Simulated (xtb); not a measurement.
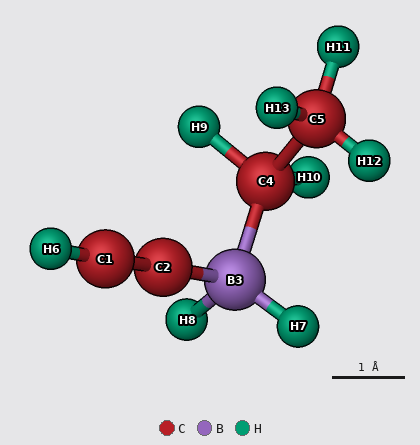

Figure 1. The structure as given in the input (ball-and-stick view, seen at a tilt; atoms are numbered from 1 in the order of the input). Bond lengths as drawn: B–C 1.44 to 1.56 Å, B–H 1.14 to 1.36 Å, C–C 1.34 to 1.57 Å and C–H 0.98 to 1.25 Å.

## Geometry relaxation of C4H8B (charge −1) (part 1 of 3)

C4H8B, charge −1, computed with GFN1-xTB (xtb 6.7.1).

The program's output
```
* xtb version 6.7.1
   ID    Z sym.   atoms
    1    6 c      1, 2, 4, 5
    2    5 b      3
    3    1 h      6-13

           -------------------------------------------------
          |                Calculation Setup                |
           -------------------------------------------------

          program call               : xtb --opt tight --gfn 1 -c -1 --input xtb.inp -- coord
          coordinate file            : coord
          omp threads                :                     1

           -------------------------------------------------
          |                 G F N 1 - x T B                 |
           -------------------------------------------------

      * Hamiltonian:
        H0-scaling (s, p, d)           1.850000    2.250000    2.000000
        zeta-weighting                 0.000000
      * Dispersion:
        s8                             2.400000
        a1                             0.630000
        a2                             5.000000
        s9                             0.000000
      * Repulsion:
        kExp                           1.500000
        rExp                           1.000000
      * Coulomb:
        alpha                          2.000000
        third order                    atomic
        anisotropic                    false
      * Halogen bond correction:
        rad-scale                      1.300000
        damping                        0.440000

          ...................................................
          :                      SETUP                      :
          :.................................................:
          :  # basis functions                  36          :
          :  # atomic orbitals                  36          :
          :  # shells                           26          :
          :  # electrons                        28          :
          :  # halogen bonds                     0          :
          :  max. iterations                   250          :
          :  Hamiltonian                  GFN1-xTB          :
          :  restarted?                      false          :
          :  GBSA solvation                  false          :
          :  PC potential                    false          :
          :  electronic temp.          300.0000000     K    :
          :  accuracy                    1.0000000          :
          :  -> integral cutoff          0.2500000E+02      :
          :  -> integral neglect         0.1000000E-07      :
          :  -> SCF convergence          0.1000000E-05 Eh   :
          :  -> wf. convergence          0.2000000E-04 e    :
          :  Broyden damping             0.4000000          :
          :  net charge                         -1          :
          :  unpaired electrons                  0          :
          ...................................................

 iter      E             dE          RMSdq      gap      omega  full diag
   1    -14.4428354 -0.144428E+02  0.916E+00    5.03       0.0  T
   2    -14.4812140 -0.383786E-01  0.548E+00    4.75       1.0  T
   3    -14.4650789  0.161351E-01  0.206E+00    4.49       1.0  T
   4    -14.4873099 -0.222310E-01  0.263E-01    4.51       1.0  T
   5    -14.4877804 -0.470479E-03  0.195E-02    4.61       1.4  T
   6    -14.4877827 -0.235085E-05  0.631E-03    4.60       4.4  T
   7    -14.4877828 -0.946149E-07  0.182E-03    4.60      15.2  T
   8    -14.4877828 -0.574143E-08  0.268E-04    4.60     103.5  T
   9    -14.4877828 -0.108892E-09  0.437E-05    4.60     634.5  T
  10    -14.4877828 -0.254730E-11  0.170E-05    4.60    1632.8  T

   *** convergence criteria satisfied after 10 iterations ***

         #    Occupation            Energy/Eh            Energy/eV
      -------------------------------------------------------------
         1        2.0000           -0.4613908             -12.5551
       ...           ...                  ...                  ...
         8        2.0000           -0.3064282              -8.3383
         9        2.0000           -0.2845119              -7.7420
        10        2.0000           -0.2547678              -6.9326
        11        2.0000           -0.2461426              -6.6979
        12        2.0000           -0.2398900              -6.5277
        13        2.0000           -0.2019536              -5.4954
        14        2.0000           -0.1882488              -5.1225 (HOMO)
        15                         -0.0191910              -0.5222 (LUMO)
        16                         -0.0184284              -0.5015
        17                          0.0418556               1.1390
        18                          0.0790589               2.1513
        19                          0.0951412               2.5889
       ...                                ...                  ...
        36                          1.1311297              30.7796
      -------------------------------------------------------------
                  HL-Gap            0.1690578 Eh            4.6003 eV
             Fermi-level           -0.1037199 Eh           -2.8224 eV

 SCC (total)                   0 d,  0 h,  0 min,  0.025 sec
 SCC setup                      ...        0 min,  0.000 sec (  0.766%)
 Dispersion                     ...        0 min,  0.000 sec (  0.364%)
 classical contributions        ...        0 min,  0.000 sec (  0.163%)
 integral evaluation            ...        0 min,  0.006 sec ( 22.405%)
 iterations                     ...        0 min,  0.006 sec ( 24.131%)
 molecular gradient             ...        0 min,  0.012 sec ( 50.780%)
 printout                       ...        0 min,  0.000 sec (  1.282%)

         :::::::::::::::::::::::::::::::::::::::::::::::::::::
         ::                     SUMMARY                     ::
         :::::::::::::::::::::::::::::::::::::::::::::::::::::
         :: total energy             -14.254448493375 Eh    ::
         :: gradient norm              0.372842355994 Eh/a0 ::
         :: HOMO-LUMO gap              4.600297207998 eV    ::
         ::.................................................::
         :: SCC energy               -14.487782805736 Eh    ::
         :: -> electrostatic           0.105873028947 Eh    ::
         :: repulsion energy           0.237528324364 Eh    ::
         :: dispersion energy         -0.004194012003 Eh    ::
         :: halogen bond corr.         0.000000000000 Eh    ::
         :: add. restraining           0.000000000000 Eh    ::
         :: total charge              -1.000000000000 e     ::
         :::::::::::::::::::::::::::::::::::::::::::::::::::::

      -----------------------------------------------------------
     |                   =====================                   |
     |                        A N C O P T                        |
     |                   =====================                   |
     |               Approximate Normal Coordinate               |
     |                Rational Function Optimizer                |
      -----------------------------------------------------------
      -----------------------------------------------------------
     |                   =====================                   |
     |                        A N C O P T                        |
     |                   =====================                   |
     |               Approximate Normal Coordinate               |
     |                Rational Function Optimizer                |
      -----------------------------------------------------------

          ...................................................
          :                      SETUP                      :
          :.................................................:
          :   optimization level             tight          :
          :   max. optcycles                   200          :
          :   ANC micro-cycles                  20          :
          :   degrees of freedom                33          :
          :.................................................:
          :   RF solver                   davidson          :
          :   write xtbopt.log                true          :
          :   linear?                        false          :
          :   energy convergence         0.1000000E-05 Eh   :
          :   grad. convergence          0.8000000E-03 Eh/α :
          :   maxmium RF displ.          1.0000000          :
          :   Hlow (freq-cutoff)         0.1000000E-01      :
          :   Hmax (freq-cutoff)         5.0000000          :
          :   S6 in model hess.         20.0000000          :
          ...................................................

generating ANC from exact Hessian ...
Using Lindh-Hessian (1995)
 Shifting diagonal of input Hessian by    1.0125550670088352E-002
 Lowest  eigenvalues of input Hessian
    0.010000    0.000000    0.000000    0.000000    0.000000    0.000000
    0.000000    0.011689    0.012835    0.017636    0.018869    0.023664
    0.028098    0.035172    0.037604    0.046252    0.051917    0.058108
 Highest eigenvalues
    1.042445    1.075266    1.134584    1.205275    1.420736    1.985029

........................................................................
.............................. CYCLE    1 ..............................
........................................................................

 iter      E             dE          RMSdq      gap      omega  full diag
   1    -14.4877828 -0.144878E+02  0.271E-06    4.60       0.0  T
   2    -14.4877828 -0.319744E-13  0.105E-06    4.60   26527.1  T
   3    -14.4877828 -0.355271E-14  0.522E-07    4.60   53139.2  T
     SCC iter.                  ...        0 min,  0.002 sec
     gradient                   ...        0 min,  0.012 sec
 * total energy  :   -14.2544485 Eh     change       -0.7283063E-12 Eh
   gradient norm :     0.3728422 Eh/α   predicted     0.0000000E+00 (-100.00%)
   displ. norm   :     0.3549587 α      lambda       -0.1044072E+00
   maximum displ.:     0.2036708 α      in ANC's #26, #33, #16, ...

........................................................................
.............................. CYCLE    2 ..............................
........................................................................

 iter      E             dE          RMSdq      gap      omega  full diag
   1    -14.5763203 -0.145763E+02  0.445E-01    6.02       0.0  T
   2    -14.5774508 -0.113055E-02  0.138E-01    5.91       1.0  T
   3    -14.5775296 -0.788389E-04  0.643E-02    5.89       1.0  T
   4    -14.5775339 -0.428035E-05  0.190E-02    5.88       1.5  T
   5    -14.5775342 -0.291071E-06  0.214E-03    5.88      13.0  T
   6    -14.5775342 -0.253132E-07  0.555E-04    5.88      50.0  T
   7    -14.5775342 -0.632070E-09  0.722E-05    5.88     384.2  T
   8    -14.5775342 -0.210356E-10  0.167E-05    5.88    1661.8  T
     SCC iter.                  ...        0 min,  0.004 sec
     gradient                   ...        0 min,  0.012 sec
 * total energy  :   -14.3205756 Eh     change       -0.6612711E-01 Eh
   gradient norm :     0.0880767 Eh/α   predicted    -0.5878104E-01 ( -11.11%)
   displ. norm   :     0.2157048 α      lambda       -0.1476495E-01
   maximum displ.:     0.1228157 α      in ANC's #26, #11, #14, ...

........................................................................
.............................. CYCLE    3 ..............................
........................................................................

 iter      E             dE          RMSdq      gap      omega  full diag
   1    -14.5896172 -0.145896E+02  0.181E-01    6.09       0.0  T
   2    -14.5897493 -0.132070E-03  0.765E-02    6.10       1.0  T
   3    -14.5897613 -0.120274E-04  0.304E-02    6.11       1.0  T
   4    -14.5897625 -0.122683E-05  0.952E-03    6.11       2.9  T
   5    -14.5897626 -0.707618E-07  0.754E-04    6.11      36.8  T
   6    -14.5897626 -0.329346E-08  0.180E-04    6.11     154.2  T
   7    -14.5897626 -0.926015E-10  0.177E-05    6.11    1565.9  T
     SCC iter.                  ...        0 min,  0.004 sec
     gradient                   ...        0 min,  0.014 sec
 * total energy  :   -14.3287349 Eh     change       -0.8159335E-02 Eh
   gradient norm :     0.0275711 Eh/α   predicted    -0.7725972E-02 (  -5.31%)
   displ. norm   :     0.1172017 α      lambda       -0.1612965E-02
   maximum displ.:     0.0445216 α      in ANC's #19, #6, #7, ...

........................................................................
.............................. CYCLE    4 ..............................
........................................................................

 iter      E             dE          RMSdq      gap      omega  full diag
   1    -14.5796260 -0.145796E+02  0.382E-02    5.99       0.0  T
   2    -14.5796327 -0.669453E-05  0.186E-02    6.01       1.5  T
   3    -14.5796333 -0.621354E-06  0.628E-03    6.01       4.4  T
   4    -14.5796334 -0.553734E-07  0.259E-03    6.01      10.7  T
   5    -14.5796334 -0.605287E-08  0.255E-04    6.01     108.8  T
   6    -14.5796334 -0.289166E-09  0.457E-05    6.01     606.9  T
   7    -14.5796334 -0.642686E-11  0.455E-06    6.01    6093.1  T
     SCC iter.                  ...        0 min,  0.004 sec
     gradient                   ...        0 min,  0.011 sec
 * total energy  :   -14.3294828 Eh     change       -0.7478366E-03 Eh
   gradient norm :     0.0151861 Eh/α   predicted    -0.8175620E-03 (   9.32%)
   displ. norm   :     0.0972420 α      lambda       -0.4568099E-03
   maximum displ.:     0.0581915 α      in ANC's #2, #8, #3, ...

........................................................................
.............................. CYCLE    5 ..............................
........................................................................

 iter      E             dE          RMSdq      gap      omega  full diag
   1    -14.5812321 -0.145812E+02  0.189E-02    6.05       0.0  T
   2    -14.5812331 -0.107374E-05  0.698E-03    6.05       4.0  T
   3    -14.5812332 -0.975508E-07  0.364E-03    6.05       7.6  T
   4    -14.5812332 -0.126918E-07  0.667E-04    6.05      41.6  T
   5    -14.5812332 -0.404432E-09  0.103E-04    6.05     268.6  T
   6    -14.5812332 -0.331841E-10  0.169E-05    6.05    1642.7  T
     SCC iter.                  ...        0 min,  0.003 sec
     gradient                   ...        0 min,  0.012 sec
 * total energy  :   -14.3296836 Eh     change       -0.2008616E-03 Eh
   gradient norm :     0.0073401 Eh/α   predicted    -0.2305651E-03 (  14.79%)
   displ. norm   :     0.1240212 α      lambda       -0.3408148E-03
   maximum displ.:     0.0970876 α      in ANC's #1, #2, #7, ...

........................................................................
.............................. CYCLE    6 ..............................
........................................................................
```

Run time: the xtb run behind this (13 atoms in its input) took 0.39 s (wall time) on one thread of Intel Xeon at 2.5 GHz (Skylake/Cascade Lake). Command: `xtb --opt tight --gfn 1 -c -1 --input xtb.inp -- coord > out.txt`. The host was shared with other jobs, which can slow a run.
